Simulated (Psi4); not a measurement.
**SiH4O3 (SMILES O[SiH](O)O): a chain of runs**

Wanted: a geometry optimisation (singlet SiH4O3, PBE/def2-SVPD), then the energy (doublet [SiH4O3]+, UPBE/def2-SVPD), then a structure relaxation (doublet [SiH4O3]+, UPBE/def2-SVPD), then a single-point energy (doublet [SiH4O3]−, UPBE/def2-SVPD), then a structure relaxation (doublet [SiH4O3]−, UPBE/def2-SVPD) of H4O3Si. 

The calculation is run with Psi4 1.11.

## 1. The structure to begin with

The species is SiH4O3 (8 atoms), meant as a singlet with charge 0. SMILES: `O[SiH](O)O`. The coordinates come from a PBE0-D4/def2-TZVP relaxation. This is one conformer, not always the lowest. The run starts from this shape.

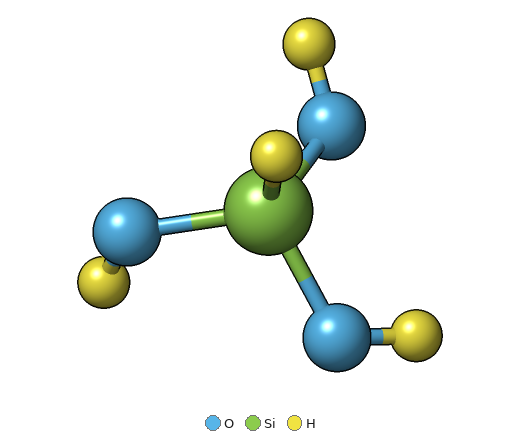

The structure, seen from a chosen angle (oxygen blue, silicon green, hydrogen yellow).

## 2. A geometry optimisation at PBE/def2-SVPD (density fitting) (run 1)

Input file run.py:

```python
import psi4

psi4.set_memory('1600 MB')
psi4.set_num_threads(1)
psi4.core.set_output_file('output.dat', False)

molecule = psi4.geometry("""
0 1
O
Si 1 1.629974
O 2 1.641301 1 114.42066
O 2 1.633242 1 109.02413 3 -117.19882
H 1 0.958957 2 117.5747 4 -44.90984
H 2 1.475805 1 104.48468 5 -166.60447
H 3 0.957824 2 117.89686 6 -50.78747
H 4 0.958343 2 116.55562 6 -95.49632
symmetry c1
""")

psi4.set_options({
    'reference': 'rks',
})

energy_value, wavefunction = psi4.optimize('pbe/def2-SVPD', return_wfn=True)
print(f'pbe/def2-SVPD energy: {energy_value:.10f} Eh')
print(molecule.to_string(dtype='xyz', units='Angstrom'))
for k, v in sorted(psi4.core.scalar_variables().items()):
    print(f'{k:45s} {v:18.10f}')
```

Command:

```
$ python run.py
```

output.dat:

```text
[...]
  Running in c1 symmetry.
[...]
  Nuclear repulsion =  189.250106617677233
[...]
  Multiplicity = 1
[...]
  Nalpha       = 21
  Nbeta        = 21
[...]
    Number of basis functions: 125
[...]
   @DF-RKS iter   1:  -516.50496514439249    1.56070e-01   9.86325e-03 ADIIS/DIIS
[...]
   @DF-RKS iter   7:  -517.08222082468330   -1.13687e-13   1.82215e-09 DIIS
[...]
    Orbital Energies [Eh]
    ---------------------
    Doubly Occupied:
       1A    -65.482937     2A    -18.779073     3A    -18.776286
       4A    -18.775162     5A     -5.118310     6A     -3.534625
       7A     -3.534424     8A     -3.531719     9A     -0.927997
      10A     -0.902199    11A     -0.898879    12A     -0.533266
      13A     -0.480171    14A     -0.468128    15A     -0.375624
      16A     -0.349391    17A     -0.327220    18A     -0.312188
      19A     -0.295657    20A     -0.281183    21A     -0.277959
[...]
  @DF-RKS Final Energy:  -517.08222082468330
   => Energetics <=
    Nuclear Repulsion Energy =            184.9121275007804854
    One-Electron Energy =               -1082.0633539843654489
    Two-Electron Energy =                 427.8629706341561700
    DFT Exchange-Correlation Energy =     -47.7939649752544966
    Empirical Dispersion Energy =           0.0000000000000000
    VV10 Nonlocal Energy =                  0.0000000000000000
    Total Energy =                       -517.0822208246833043
[...]
 Multipole Moments:
 ------------------------------------------------------------------------------------
     Multipole            Electronic (a.u.)      Nuclear  (a.u.)        Total (a.u.)
 ------------------------------------------------------------------------------------
 L = 1.  Multiply by 2.5417464519 to convert [e a0] to [Debye]
 Dipole X            :         -0.5262546            0.5742022            0.0479476
 Dipole Y            :         -0.0501726           -0.5280334           -0.5782060
 Dipole Z            :         -0.2733986            0.4942219            0.2208233
 Magnitude           :                                                    0.6207931
[...]
  -Total Gradient:
     Atom            X                  Y                   Z
    ------   -----------------  -----------------  -----------------
       1       -0.000031897509    -0.000007723160     0.000029630485
       2        0.000007670105     0.000006608287     0.000030087981
       3       -0.000047147583    -0.000013225262     0.000024613906
       4       -0.000030530183     0.000010146075    -0.000001857857
       5        0.000020734695    -0.000025121148     0.000027855768
       6       -0.000009370576    -0.000022814591     0.000030274295
       7       -0.000058029985     0.000003302741     0.000078031982
       8       -0.000011246935     0.000060315216     0.000007459829
[...]
    Final optimized geometry and variables:
    Molecular point group: c1
    Full point group: C1
    Geometry (in Angstrom), charge = 0, multiplicity = 1:
    O
    SI            1    1.671753
    O             2    1.684088      1  114.938245
    O             2    1.675041      1  109.128685      3 -116.539893
    H             1    0.971719      2  117.264670      4  -48.503978
    H             2    1.489709      1  103.824278      5 -170.148849
    H             3    0.970389      2  117.648061      6  -51.689535
    H             4    0.971289      2  115.691426      6  -97.022633
[...]
```

Wall time 64 s (1 thread of Intel Xeon 6975P-C (Granite Rapids), shared host); peak memory 0.89 GiB.

Step by step:

```
step  energy from the first frame kept (eV)  largest force (eV/Å)
   0                                 0.0000                1.1889
   1                                -0.0937                0.3518
   2                                -0.0983                0.0814
   3                                -0.0993                0.0331
   4                                -0.0997                0.0149
   5                                -0.0998                0.0082
   6                                -0.1000                0.0103
   7                                -0.1002                0.0075
   8                                -0.1003                0.0052
   9                                -0.1003                0.0050
```

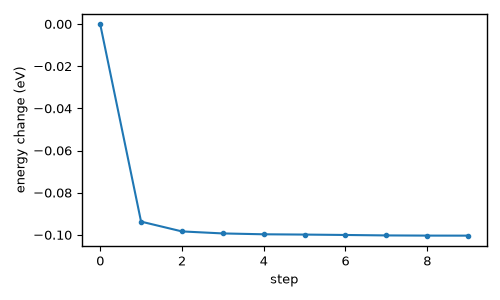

Energy along the run.

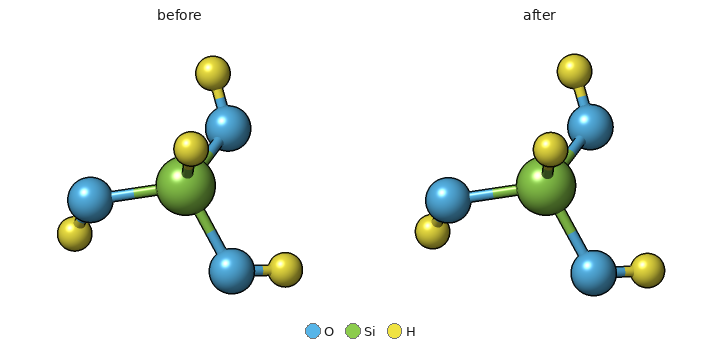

Before and after, at one scale.

After the run. Bond lengths: O1–Si2 1.672 Å, Si2–O3 1.684 Å, Si2–O4 1.675 Å, O1–H5 0.972 Å, Si2–H6 1.490 Å, O3–H7 0.970 Å, O4–H8 0.971 Å. Angles: O1–Si2–O3 114.9°, O1–Si2–O4 109.1°, O3–Si2–O4 104.2°, O1–Si2–H6 103.8°, O3–Si2–H6 111.3°, O4–Si2–H6 113.8°, Si2–O1–H5 117.3°, Si2–O3–H7 117.6°, Si2–O4–H8 115.7°.

## 3. The doublet cation: a single-point energy at UPBE/def2-SVPD (density fitting) (run 2)

Input file h4o3si.xyz:

```xyz
8
H4O3Si
O      0.058671     1.663064    -0.228434
Si    -0.176711     0.087489     0.278433
O      1.191093    -0.892548     0.209212
O     -1.269635    -0.661363    -0.746507
H      0.241777     1.804409    -1.172220
H     -0.668124     0.233199     1.677188
H      1.929662    -0.677319     0.800691
H     -1.133421    -1.613093    -0.884553
```

Input file calc.py:

```python
import psi4

psi4.set_memory(1600000000)
psi4.set_num_threads(1)
psi4.set_output_file('psi4.out', False)

with open('h4o3si.xyz') as f:
    atoms = ''.join(f.readlines()[2:])
molecule = psi4.geometry('1 2\n' + atoms + 'symmetry c1')

psi4.set_options({
    'reference': 'uks',
})

e_tot, wfn = psi4.energy('pbe/def2-SVPD', return_wfn=True)
print(f'total energy {e_tot:.8f} hartree = {e_tot * 27.211386:.5f} eV')
for k, v in sorted(psi4.core.scalar_variables().items()):
    print(f'{k:45s} {v:18.10f}')
```

Command:

```
$ python calc.py
```

psi4.out:

```text
[...]
  Running in c1 symmetry.
[...]
  Nuclear repulsion =  184.912141346470321
[...]
  Multiplicity = 2
[...]
  Nalpha       = 21
  Nbeta        = 20
[...]
    Number of basis functions: 125
[...]
   @DF-UKS iter   1:  -516.17159097470346    3.74735e-01   9.04581e-03 ADIIS/DIIS
[...]
   @DF-UKS iter  83:  -516.68308585486864   -2.22697e-08   1.62463e-07 DIIS
[...]
   @S^2 Observed:                7.529329988E-01
[...]
    Orbital Energies [Eh]
    ---------------------
    Alpha Occupied:
       1A    -65.739253     2A    -19.057706     3A    -19.054998
       4A    -19.039115     5A     -5.375674     6A     -3.791905
       7A     -3.791583     8A     -3.789139     9A     -1.194863
      10A     -1.171708    11A     -1.158055    12A     -0.787996
      13A     -0.730182    14A     -0.725815    15A     -0.631736
      16A     -0.609010    17A     -0.586066    18A     -0.578499
      19A     -0.563467    20A     -0.552612    21A     -0.531774
    Alpha Virtual:
      22A     -0.222512    23A     -0.212378    24A     -0.199977
      25A     -0.153327    26A     -0.146545    27A     -0.137354
[...]
  @DF-UKS Final Energy:  -516.68308585486864
   => Energetics <=
    Nuclear Repulsion Energy =            184.9121413464703210
    One-Electron Energy =               -1071.2331779784738046
    Two-Electron Energy =                 417.0833589491931548
    DFT Exchange-Correlation Energy =     -47.4454081720582863
    Empirical Dispersion Energy =           0.0000000000000000
    VV10 Nonlocal Energy =                  0.0000000000000000
    Total Energy =                       -516.6830858548686365
[...]
 Multipole Moments:
 ------------------------------------------------------------------------------------
     Multipole            Electronic (a.u.)      Nuclear  (a.u.)        Total (a.u.)
 ------------------------------------------------------------------------------------
 L = 1.  Multiply by 2.5417464519 to convert [e a0] to [Debye]
 Dipole X            :         -0.1571426            0.5742085            0.4170660
 Dipole Y            :          0.1311197           -0.4209882           -0.2898685
 Dipole Z            :         -0.4497446            0.5880798            0.1383352
 Magnitude           :                                                    0.5264070
[...]
```

On the terminal:

```text
total energy -516.68308585 hartree = -14059.66289 eV
CURRENT ENERGY                                   -516.6830858549
CURRENT REFERENCE ENERGY                         -516.6830858549
DD SOLVATION ENERGY                                 0.0000000000
DFT FUNCTIONAL TOTAL ENERGY                      -516.6830858549
DFT TOTAL ENERGY                                 -516.6830858549
DFT VV10 ENERGY                                     0.0000000000
DFT XC ENERGY                                     -47.4454081721
GRID ELECTRONS ALPHA                               21.0000048433
GRID ELECTRONS BETA                                20.0000025130
GRID ELECTRONS TOTAL                               41.0000073564
NUCLEAR REPULSION ENERGY                          184.9121413465
ONE-ELECTRON ENERGY                             -1071.2331779785
PCM POLARIZATION ENERGY                             0.0000000000
PE ENERGY                                           0.0000000000
SCF ITERATION ENERGY                             -516.6830858549
SCF ITERATIONS                                     83.0000000000
SCF TOTAL ENERGY                                 -516.6830858549
TWO-ELECTRON ENERGY                               417.0833589492
XC GRID RADIAL POINTS                              75.0000000000
XC GRID SPHERICAL POINTS                          302.0000000000
XC GRID TOTAL POINTS                           174260.0000000000
```

Wall time 64 s (1 thread of Intel Xeon 6975P-C (Granite Rapids), shared host); peak memory 0.82 GiB.

(Part 1 of 2 ends here.)
